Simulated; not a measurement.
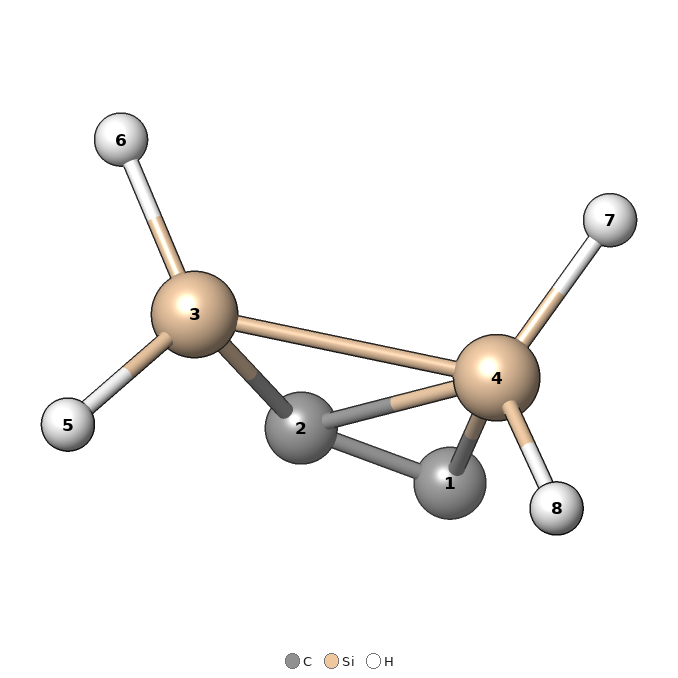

Atoms carry their numbers in the input. Computed geometry: PBE-D4/def2-SVP optimisation. No frequency run is at hand to confirm it as a minimum.

List the bonds and their lengths.

```
   bond  length (Å)
  C1–C2       1.288
 C1–Si4       1.937
 C2–Si3       1.854
 C2–Si4       2.029
Si3–Si4       2.374
 Si3–H5       1.500
 Si3–H6       1.500
 Si4–H7       1.497
 Si4–H8       1.497
```

Time and hardware: the run behind this (8 atoms in its input) took 14 s on 2 threads of Arm Neoverse V2. The host was shared, and the program was a development build.
